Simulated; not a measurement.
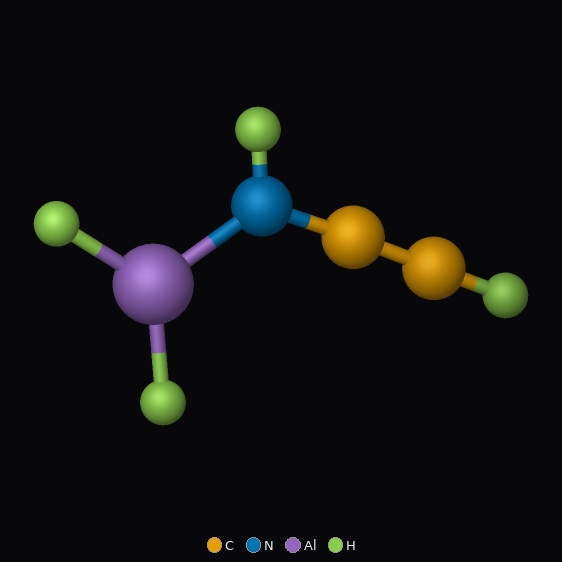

The geometry was computed by an optimisation with PBE0-D4/def2-TZVP. No frequency run is at hand to confirm it as a minimum. Properties computed with RKS r2SCAN-D4/def2-TZVPP.

What does the calculation give?

The species is C₂H₄AlN.
- dispersion correction: −3.2 kJ/mol

Time and hardware: the r2SCAN-D4/def2-TZVPP run behind this (8 atoms in its input) took 3.8 s of wall time on 2 threads of Intel Xeon Platinum 8259CL. The host was shared, so the time is rough. The program was a development build.
